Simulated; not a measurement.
# Distances in 64SiO₂–18MgO–9Li₂O–9K₂O (mol %) glass

A 64SiO₂–18MgO–9Li₂O–9K₂O (mol %) glass at 2.48 g/cm³. The cell comes from a melt at 4000 K, run with the pair potential of Pedone and co-workers (2006) and cooled to 300 K at 50 K/ps. After that cell and atoms were relaxed with PBE, which took the density from 2.56 to 2.48 g/cm³. g(r) compares the number of pairs at each distance with that of a uniform spread of atoms, here smoothed by 0.05 Å. Other pairs aren't drawn.

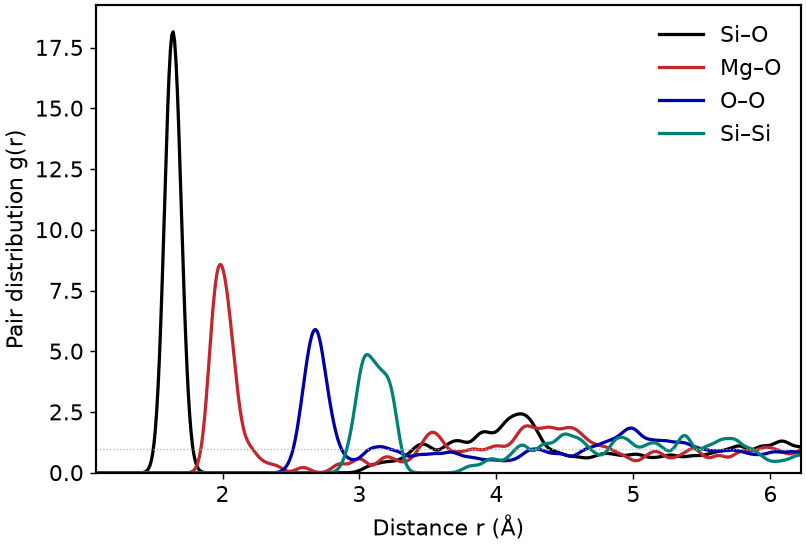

The Si–O bonds average 1.64 Å, with a spread of 0.03 Å, and no Si–O pair lies between 1.75 and 3.03 Å, so neighbours can be counted without a choice of cutoff: every Si atom has four. The first O–O peak is at 2.68 Å, 1.63 times the bond length; in a regular tetrahedron the edge is 1.63 times the distance from the centre to a corner. The Mg–O bonds average 2.05 Å, with a spread of 0.13 Å. Any cutoff between 2.59 and 2.83 Å counts the same neighbours: 4.30 for each Mg atom on average. Beyond 6.2 Å, half the width of the box, the cell's own copies would show.

Values given without a source come from calculations.

Run time: 4.5 min on 4 threads of AMD EPYC 9R45 (Zen 5), shared host (cell relaxation, PBE, K2Li2Mg2Si7O18, 155 atoms, k-mesh 1×1×1, cutoff 420 eV).
